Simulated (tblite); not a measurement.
# C6H12Si: molecular dynamics (part 1 of 2)

- system: C6H12Si
- method: GFN2-xTB Langevin dynamics, gas phase (tblite 0.8.0)

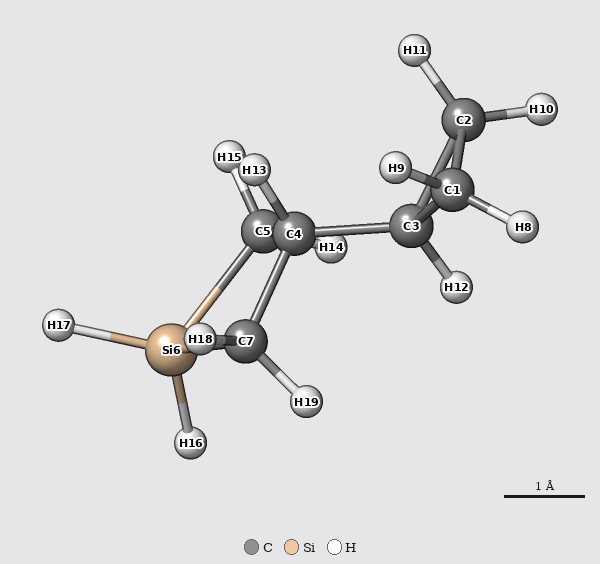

The structure as given in the input (ball-and-stick view, seen at a tilt; atoms are numbered from 1 in the order of the input).

**Input**
```
{"job": {"kind": "md", "xc": "GFN2-xTB", "basis": "xTB", "temperature": 600, "steps": 2000, "every": 50}, "charge": 0, "multiplicity": 1}
C      2.295242    -0.503630     0.268615
C      2.176886     0.747572    -0.547507
C      1.017162    -0.198640    -0.454334
C     -0.217743     0.185092     0.314462
C     -1.269293     0.953649    -0.522352
Si    -2.669713    -0.166150     0.133004
C     -1.081587    -1.019354     0.762112
H      2.922839    -1.300487    -0.101323
H      2.304045    -0.410391     1.344262
H      2.722999     0.808407    -1.476803
H      2.105509     1.690664    -0.026832
H      0.804191    -0.793773    -1.336212
H      0.072846     0.779241     1.183975
H     -1.078701     0.846779    -1.589060
H     -1.306911     2.019176    -0.308647
H     -3.477613    -0.884463    -0.852678
H     -3.517497     0.427669     1.168252
H     -0.996508    -1.250952     1.821314
H     -0.815957    -1.921158     0.212290
```

The first line tells a small driver script what to run in tblite; the rest is the geometry in Å.

Hardware: 1 CPU thread, shared host.

Command:
```bash
OMP_NUM_THREADS=1 python <driver script> task.json out
```

**Log**
```
t/fs     T/K      E/eV
    0.0   487.5   -561.77309
   25.0   272.6   -561.13325
   50.0   285.5   -560.98567
   75.0   348.5   -560.90199
  100.0   483.2   -560.52148
  125.0   608.7   -560.49816
  150.0   518.2   -560.30751
  175.0   684.0   -560.99819
  200.0   421.3   -560.59773
  225.0   429.9   -560.76965
  250.0   436.5   -560.63903
  275.0   658.0   -560.99080
  300.0   275.3   -560.33642
  325.0   468.1   -560.65136
  350.0   481.4   -560.85829
  375.0   456.8   -560.71537
  400.0   561.3   -560.73845
  425.0   403.3   -560.62513
  450.0   672.9   -561.03369
  475.0   432.2   -560.51243
  500.0   528.2   -560.80591
  525.0   590.4   -560.74559
  550.0   516.3   -560.41552
  575.0   519.5   -560.54725
  600.0   617.9   -560.53586
  625.0   490.8   -560.81710
  650.0   692.4   -560.57335
  675.0   906.3   -560.75969
  700.0   600.5   -559.97753
  725.0   729.1   -560.43062
  750.0   657.5   -560.56962
  775.0   625.6   -560.29465
  800.0   597.1   -560.23323
  825.0   606.6   -560.41340
  850.0   427.6   -560.30811
  875.0   473.2   -560.57862
  900.0   549.1   -560.65305
  925.0   551.8   -560.71814
  950.0   548.2   -560.41109
  975.0   581.9   -560.66308
 1000.0   642.4   -560.39901
```

**Trajectory as extended XYZ (Å, eV, eV/Å), 25 of the 41 frames kept, from step=0 to step=40**
```
19
Properties=species:S:1:pos:R:3:forces:R:3 step=0 time_fs=0.0 energy=-561.77309 temperature=487.5
C     2.2952   -0.5036    0.2686    0.0034   0.0051  -0.0024
C     2.1769    0.7476   -0.5475    0.0023   0.0002   0.0004
C     1.0172   -0.1986   -0.4543   -0.0044  -0.0023  -0.0015
C    -0.2177    0.1851    0.3145    0.0004  -0.0014   0.0030
C    -1.2693    0.9536   -0.5224    0.0066   0.0055  -0.0024
Si   -2.6697   -0.1662    0.1330    0.0009  -0.0037  -0.0026
C    -1.0816   -1.0194    0.7621    0.0005   0.0028   0.0026
H     2.9228   -1.3005   -0.1013   -0.0034  -0.0038   0.0049
H     2.3040   -0.4104    1.3443   -0.0001   0.0035  -0.0013
H     2.7230    0.8084   -1.4768   -0.0019   0.0022  -0.0048
H     2.1055    1.6907   -0.0268   -0.0009  -0.0021   0.0088
H     0.8042   -0.7938   -1.3362   -0.0023  -0.0027  -0.0030
H     0.0728    0.7792    1.1840    0.0010  -0.0018   0.0006
H    -1.0787    0.8468   -1.5891   -0.0039  -0.0012  -0.0049
H    -1.3069    2.0192   -0.3086   -0.0021   0.0017   0.0027
H    -3.4776   -0.8845   -0.8527   -0.0002   0.0004   0.0009
H    -3.5175    0.4277    1.1683    0.0060  -0.0013  -0.0023
H    -0.9965   -1.2510    1.8213    0.0006  -0.0028  -0.0056
H    -0.8160   -1.9212    0.2123   -0.0026   0.0018   0.0070
19
Properties=species:S:1:pos:R:3:forces:R:3 step=2 time_fs=50.0 energy=-560.98567 temperature=285.5
C     2.2743   -0.3950    0.4318   -0.2758  -1.1972   0.5788
C     2.0770    0.7621   -0.4762   -0.0307  -0.1501  -0.1045
C     0.9797   -0.2276   -0.3360   -0.4090  -0.8351   0.0929
C    -0.2796    0.1345    0.3846   -1.8014  -0.6746   0.2922
C    -1.4070    0.8392   -0.5047    1.9576   0.7559   1.3200
Si   -2.7675   -0.2207    0.2561   -1.7624  -0.3114  -0.9811
C    -1.2252   -1.0454    0.7994    1.6447  -0.5196   0.6888
H     2.9613   -1.1476    0.0977    0.0694  -0.4372   0.0072
H     2.2175   -0.3520    1.5503    0.1912   0.4547  -1.2703
H     2.5244    0.7855   -1.4687    0.3149   0.3591   0.6709
H     1.9638    1.6075    0.1418   -0.1126   1.4429  -0.3609
H     0.8020   -0.9199   -1.1767    0.1597   0.4004   0.3652
H    -0.0776    0.6275    1.3393    0.1843   0.6485  -0.4639
H    -1.1232    0.7608   -1.5297   -0.2548  -0.3746  -0.7644
H    -1.3113    1.8819   -0.2743   -0.5446   0.8264   0.0027
H    -3.4177   -1.0984   -0.7670   -0.1129   0.4608   0.2848
H    -3.6815    0.0926    1.3953    0.3300   0.1948  -0.5346
H    -1.2471   -1.2666    1.8578    0.5915  -0.3058   0.2369
H    -0.9033   -1.9045    0.2475   -0.1391  -0.7380  -0.0608
19
Properties=species:S:1:pos:R:3:forces:R:3 step=3 time_fs=75.0 energy=-560.90199 temperature=348.5
C     2.1587   -0.4199    0.5346   -0.1651  -0.7998   1.6395
C     2.0918    0.7493   -0.3947    0.3302  -0.6587  -0.0608
C     0.9594   -0.2097   -0.3407   -1.1455  -0.5167   0.3339
C    -0.3309    0.1359    0.3375   -1.4747  -1.5408   0.7946
C    -1.4499    0.8345   -0.4643    0.6487  -0.2392  -0.8074
Si   -2.8513   -0.2112    0.2613    0.1160  -0.2972   0.4829
C    -1.1902   -1.1311    0.8715    0.8294   0.2849  -1.4277
H     2.7466   -1.3155    0.3816    0.2569   0.2743  -0.2869
H     2.0576   -0.2424    1.6665    0.0072  -0.0510  -1.8286
H     2.6128    0.5989   -1.3441    0.2861   1.0275   0.6480
H     1.9780    1.6548    0.1846    0.2391   0.3151  -0.9144
H     0.8199   -0.8751   -1.2125    0.1762   0.3384   0.5109
H    -0.1649    0.5865    1.2979    0.4484   1.1768   0.0642
H    -1.3288    0.6908   -1.5642    0.0438   0.0539   0.7552
H    -1.4410    1.8915   -0.2884   -0.1647   0.5590  -0.0121
H    -3.8700   -0.7297   -0.6737    0.4173  -0.3382  -0.0706
H    -3.8037    0.5563    1.1247    0.5977  -0.2378   0.1943
H    -0.9039   -1.4283    1.8832   -0.6008   0.4458   0.1407
H    -0.8203   -2.0022    0.2949   -0.8463   0.2037  -0.1558
19
Properties=species:S:1:pos:R:3:forces:R:3 step=5 time_fs=125.0 energy=-560.49816 temperature=608.7
C     2.1149   -0.6985    0.6225    2.1832  -0.4551   2.0521
C     2.1058    0.3902   -0.3712   -1.0354  -1.2264  -0.7574
C     0.9658   -0.6044   -0.2368   -2.0782   1.4712   0.1108
C    -0.3589   -0.0146    0.2841    1.1321   0.5419   0.7986
C    -1.4099    0.5470   -0.6908    0.3870  -0.3346   0.2723
Si   -2.8072   -0.2708    0.2198   -1.1923  -1.1064   0.0806
C    -1.1824   -1.1545    0.8480   -0.7650  -0.1531   1.0718
H     2.8362   -1.5219    0.6941   -0.3822   0.1268  -0.9255
H     2.1197   -0.2697    1.5888   -0.6464   0.1893   1.2739
H     2.5999    0.2376   -1.2794    1.0376   0.6082  -0.9016
H     1.8079    1.3323    0.0267    0.4662   0.6018  -0.3679
H     0.7873   -1.4390   -0.8754    0.1462  -0.0847  -0.8493
H    -0.1411    0.7798    1.1114   -0.2442  -1.1950  -1.3311
H    -1.3714    0.1849   -1.7090    0.4980   0.2890  -0.1423
H    -1.5839    1.5757   -0.6062    0.6197   1.6403  -0.6141
H    -3.7660   -0.5491   -0.9121    0.1141  -0.3992   0.6504
H    -3.6529    0.4225    1.2474    0.5542  -0.2772  -0.2707
H    -1.0558   -1.2692    1.9211   -0.2397   0.0987   0.3550
H    -0.7996   -2.0935    0.4732   -0.5550  -0.3357  -0.5055
19
Properties=species:S:1:pos:R:3:forces:R:3 step=7 time_fs=175.0 energy=-560.99819 temperature=684.0
C     2.0765   -1.0270    0.5840    0.3214  -0.6052   3.3417
C     2.1250    0.0332   -0.4174    2.1682   2.6548   0.0342
C     0.9726   -0.8322   -0.3303   -2.1376  -1.7561  -1.1886
C    -0.3215   -0.3476    0.1894   -1.8075   1.0010  -0.1744
C    -1.3762    0.0991   -0.8996   -0.1980  -0.3310   0.5711
Si   -2.8651   -0.4309    0.2056    1.3426   0.5982   0.2481
C    -1.2876   -1.3296    0.9364    0.1947   0.3343   0.3960
H     2.6350   -1.9114    0.5217    0.9234  -0.9453  -0.4426
H     1.9097   -0.8270    1.6641    0.1095   0.3283  -0.7480
H     2.9364   -0.0528   -1.1633   -0.9114   0.2187   0.2059
H     2.0261    1.0538    0.0525    0.1253  -0.9413  -0.9712
H     0.8479   -1.6406   -1.0377    0.0365   0.0170  -0.5263
H    -0.0652    0.5221    0.8037   -0.4430  -0.0437   0.2431
H    -1.2616   -0.4620   -1.8253    0.1509   0.3094   0.0104
H    -1.4616    1.1696   -1.0613    0.6129  -0.0750  -0.4526
H    -4.0354   -1.1347   -0.2494   -0.2138  -0.3244  -0.0778
H    -3.2418    0.9186    0.6988   -0.1737  -0.4500   0.3569
H    -1.0723   -1.5004    2.0359   -0.3033   0.1138  -1.3084
H    -1.2628   -2.2700    0.3743    0.2031  -0.1033   0.4824
19
Properties=species:S:1:pos:R:3:forces:R:3 step=8 time_fs=200.0 energy=-560.59773 temperature=421.3
C     1.9810   -1.2153    0.5777    1.6513  -2.8259   0.5121
C     2.0822   -0.1567   -0.4066   -0.9538   1.9399   0.4619
C     0.8572   -1.0008   -0.3121   -0.7173  -0.0651  -2.5626
C    -0.4255   -0.3753    0.0781    0.1018   0.5123   1.0343
C    -1.3823   -0.0570   -1.0765   -0.6138  -0.2533   0.7846
Si   -2.7559   -0.3997    0.2102   -1.7039   0.3223   0.5385
C    -1.3044   -1.3687    0.9635   -0.6514   2.4167   0.1466
H     2.6307   -2.0988    0.3657   -0.6171   0.5541   0.4034
H     1.7839   -1.0791    1.6132    0.2867   0.4663   0.5555
H     2.6599   -0.0817   -1.2685    1.1209  -0.7030  -1.0214
H     1.8870    0.8249   -0.0553    0.1169   1.0199   0.5253
H     0.7129   -1.5971   -1.2176    0.1051  -0.5362   0.4305
H    -0.2571    0.6578    0.4941    0.0225  -1.1520   0.5302
H    -1.4711   -0.8647   -1.7864    0.3129  -0.2311  -0.4179
H    -1.1416    0.8636   -1.5926   -0.2871   0.0967   0.0017
H    -4.0956   -0.8674   -0.2480    0.5250   0.0030  -0.0200
H    -3.1245    0.5021    1.4019    0.2809  -0.1577  -0.9653
H    -1.3865   -1.2111    2.0792    0.9867  -0.6181  -1.2295
H    -1.0887   -2.3442    0.6104    0.0335  -0.7890   0.2923
19
Properties=species:S:1:pos:R:3:forces:R:3 step=10 time_fs=250.0 energy=-560.63903 temperature=436.5
C     1.9126   -1.4089    0.6492    0.8613  -1.0069   0.3239
C     2.1089   -0.3525   -0.3472   -0.7090   1.9123   0.1517
C     0.8514   -1.1747   -0.3668    0.0569  -1.3550  -0.9516
C    -0.3872   -0.5766    0.1354   -0.6025   1.7877   0.7653
C    -1.4000   -0.0793   -0.9241    0.7963   0.6823  -0.6962
Si   -2.8569   -0.3401    0.2617   -0.0933  -0.4624   1.3196
C    -1.3478   -1.3923    1.0271   -2.1316  -0.0860  -2.9936
H     2.5117   -2.2615    0.4539    0.3910  -0.9132   0.3650
H     1.8152   -1.1394    1.7028   -0.1591  -0.1340  -0.4996
H     2.7813   -0.2624   -1.1665    0.5214  -0.7388  -0.2882
H     2.0300    0.6293    0.1370   -0.2978  -0.0107  -0.5062
H     0.6739   -1.9833   -1.1587    0.5981   1.1416   0.9853
H    -0.0232    0.3450    0.6615   -0.6341  -0.6793   0.3599
H    -1.2077   -0.7892   -1.7179   -0.9776  -0.2383  -0.5207
H    -1.2080    0.9219   -1.4100   -0.1090  -0.7847   0.7919
H    -3.9858   -1.2137   -0.0227   -0.0802  -0.2441  -0.4449
H    -3.6260    0.6596    1.1186    0.8846  -0.1397  -0.5249
H    -1.1075   -1.5181    2.0077    0.6671   0.2412   2.6263
H    -1.6426   -2.4442    0.7068    1.0174   1.0280  -0.2632
19
Properties=species:S:1:pos:R:3:forces:R:3 step=12 time_fs=300.0 energy=-560.33642 temperature=275.3
C     2.1434   -1.6160    0.6668   -1.5982   4.2235  -1.6667
C     2.0849   -0.4231   -0.4851    1.0124  -1.6467   2.4987
C     0.9071   -1.3054   -0.0733    0.1756   1.9671  -0.2852
C    -0.3088   -0.6454    0.5021   -0.5416  -0.8385  -0.8781
C    -1.1277    0.0254   -0.5813   -0.4819   0.1213  -2.1358
Si   -2.7920   -0.4242    0.2429    1.5273  -0.6558   0.8997
C    -1.4264   -1.5695    1.0623    0.6594   1.7662   0.2991
H     2.5404   -2.5356    0.5412    1.6109  -2.1430  -0.4630
H     2.1317   -1.1602    1.6103    0.3018   0.0668   1.2805
H     2.7167   -0.7254   -1.3114   -0.5134   0.2865  -0.1870
H     2.2419    0.6391   -0.1493   -0.3464  -1.4752  -0.1830
H     0.6343   -1.8401   -0.9124   -0.4574  -1.9176  -1.3291
H     0.0122    0.0963    1.1531    0.3847   1.2394   1.6671
H    -0.9618   -0.4337   -1.6137   -0.1313   0.5195   1.2337
H    -0.9219    1.0906   -0.6730    0.0087  -0.0098  -0.2131
H    -4.0292   -0.9520   -0.2686   -0.1710  -0.1049  -0.2406
H    -2.8681    0.6704    1.1750   -0.5793   0.4419   0.4191
H    -1.2188   -1.8716    2.0700   -0.6036   0.5086   1.0150
H    -1.2450   -2.4545    0.5791   -0.2567  -2.3495  -1.7311
19
Properties=species:S:1:pos:R:3:forces:R:3 step=13 time_fs=325.0 energy=-560.65136 temperature=468.1
C     2.2813   -1.6196    0.7260   -1.2489  -0.0473  -1.7005
C     2.2468   -0.5764   -0.3587   -0.9046  -1.4302  -0.8174
C     0.9457   -1.3800   -0.0246    1.4577  -0.8125  -1.0128
C    -0.3006   -0.7319    0.5053   -0.1250  -0.2390  -0.5343
C    -1.1315    0.0040   -0.5662    0.8102   1.9202  -1.7037
Si   -2.7295   -0.5077    0.2422   -1.8401   0.3615   0.3328
C    -1.4674   -1.6012    1.0849    1.1710  -0.0889   0.6966
H     2.6867   -2.6032    0.4203    0.1909   0.9530   0.7165
H     2.5214   -1.1457    1.6351   -0.2442  -0.5332   1.2712
H     2.9243   -0.8252   -1.2123   -1.2575   0.6465   0.3842
H     2.0483    0.4502   -0.1164    0.8277   0.2218   0.1319
H     0.6741   -2.1467   -0.8084    0.4571   0.5160   1.0402
H    -0.0651   -0.0315    1.2812    0.4287   0.6116   0.3536
H    -1.1157   -0.3307   -1.6630    0.4171  -0.1427   1.5758
H    -0.8247    1.0882   -0.6684   -0.4081  -0.9106   0.2457
H    -3.6664   -0.9930   -0.7267   -0.3815  -0.5159  -0.5553
H    -3.7084    0.2798    1.1032    0.9124  -0.1941  -0.1869
H    -1.5126   -1.5277    2.1607    0.0503   0.2997   0.5770
H    -1.3006   -2.6523    0.9704   -0.3132  -0.6156  -0.8147
19
Properties=species:S:1:pos:R:3:forces:R:3 step=15 time_fs=375.0 energy=-560.71537 temperature=456.8
C     2.1279   -1.6210    0.8860    0.0025  -0.3765   0.4455
C     2.2953   -0.6309   -0.2268   -0.9596   0.4650   0.9542
C     0.9864   -1.3364   -0.0728   -0.2119  -0.1698   2.0077
C    -0.2141   -0.6289    0.5640    1.0974  -0.4094  -1.2578
C    -1.0005    0.1197   -0.6062   -1.7585  -1.9956   2.9699
Si   -2.6561   -0.7654    0.0751    1.4899   0.0106  -0.2800
C    -1.2906   -1.5629    1.1560   -0.2820  -0.3837  -0.0115
H     2.7189   -2.4926    0.6749   -0.1132  -0.5853   0.5072
H     1.9345   -1.4332    1.9755    0.7246   0.3102  -1.3730
H     2.6680   -1.0031   -1.1357    1.5135   0.1390  -0.5840
H     2.4365    0.3957    0.0598   -0.2099   0.1856  -0.4285
H     0.8941   -2.2149   -0.6796   -0.9217   0.2111  -0.7335
H     0.2335   -0.0327    1.4062   -0.7010   0.1057  -1.0934
H    -0.7154   -0.1609   -1.5697    0.6668  -0.2461  -1.1638
H    -1.1341    1.1499   -0.4807    0.3538   1.4158  -0.0053
H    -3.5673   -1.6209   -0.6395   -0.0968  -0.3223  -0.4027
H    -3.4523    0.1744    0.7773   -0.6158   0.7468   0.5468
H    -1.3164   -1.3843    2.2288   -0.3959  -0.1736   0.0421
H    -1.2076   -2.6757    1.0314    0.4177   1.0724  -0.1399
19
Properties=species:S:1:pos:R:3:forces:R:3 step=17 time_fs=425.0 energy=-560.62513 temperature=403.3
C     2.0348   -1.7279    0.9361    0.8553  -1.7652   0.1476
C     2.4365   -0.5688    0.0862   -0.6205  -1.0764   0.7130
C     1.0902   -1.2189   -0.0820   -0.4785   0.7333  -1.1443
C    -0.2072   -0.4624    0.4257    2.2898  -2.7063  -0.2120
C    -1.1139    0.2849   -0.5229   -0.5666  -0.9933  -0.3792
Si   -2.6520   -0.8518    0.0789    2.0299  -1.4441  -1.6802
C    -1.1088   -1.5847    0.9871   -1.0616   2.4352   0.3521
H     2.5831   -2.7088    0.9002   -0.6138   0.9108  -0.8229
H     1.8106   -1.6246    1.9576   -0.4712   0.7249   1.1110
H     3.3036   -0.6913   -0.4975    0.3608  -0.0922  -1.0278
H     2.3528    0.3330    0.5756    0.2923   1.9811   0.8696
H     1.0260   -1.7740   -1.0186   -0.5442  -0.0528   0.2935
H     0.1411    0.1488    1.2321    0.1448   0.5953   0.4363
H    -0.8428    0.1534   -1.6098   -0.2255   0.6492   1.2280
H    -1.0588    1.2789   -0.0901   -0.6040   0.4407  -1.1506
H    -3.3002   -1.9645   -0.8277    0.5777   1.0514   0.6062
H    -3.6480   -0.1646    0.7395   -1.4785   1.0393   1.0574
H    -1.0212   -1.6254    2.0611   -0.3431  -0.2535   0.2794
H    -0.8118   -2.4700    0.5599    0.4568  -2.1776  -0.6771
19
Properties=species:S:1:pos:R:3:forces:R:3 step=18 time_fs=450.0 energy=-561.03369 temperature=672.9
C     2.0225   -1.6550    0.8463    0.2273  -1.3866   2.4081
C     2.5130   -0.4047    0.2415   -1.2272  -0.3642  -0.2248
C     1.0779   -0.9281   -0.0143    0.8460   0.5345  -0.2012
C    -0.2188   -0.4309    0.5747    0.8430  -0.0850  -0.1400
C    -1.1569    0.3041   -0.4106    1.8124   0.7016  -0.3906
Si   -2.6006   -0.7516    0.0579   -1.1881   0.2682   0.9610
C    -1.1728   -1.5922    0.9393    1.0582  -0.7249   0.1782
H     2.4318   -2.6408    0.6537    0.2057   0.2136  -0.8486
H     1.8382   -1.7056    1.9375   -0.2772   0.6180  -0.5201
H     3.2122   -0.5831   -0.5286    0.4518   0.0908  -1.0132
H     2.6944    0.5177    0.7173   -0.0128   0.5198   0.9705
H     1.0302   -1.2146   -1.0322   -0.4951  -0.7352  -0.8199
H     0.1056    0.1378    1.4612   -0.6630   0.1734  -0.2009
H    -0.7436    0.3751   -1.4327   -0.3430  -0.4209   0.3330
H    -1.1803    1.3063   -0.0804   -0.4647   1.3605   0.1775
H    -3.2652   -1.4156   -0.9990   -0.4963  -0.5754  -0.7755
H    -3.5917   -0.1180    0.9721    0.2633  -0.1149  -0.2520
H    -1.1733   -1.7402    2.0391   -0.1260  -0.5693  -0.8950
H    -0.8268   -2.4741    0.3206   -0.4144   0.4961   1.2535
```

The tblite run behind this (19 atoms in its input) took 47 s on one thread of Intel Xeon at 2.5 GHz, with a peak memory of 0.18 GiB. The machine was shared with other jobs, which can slow a run.
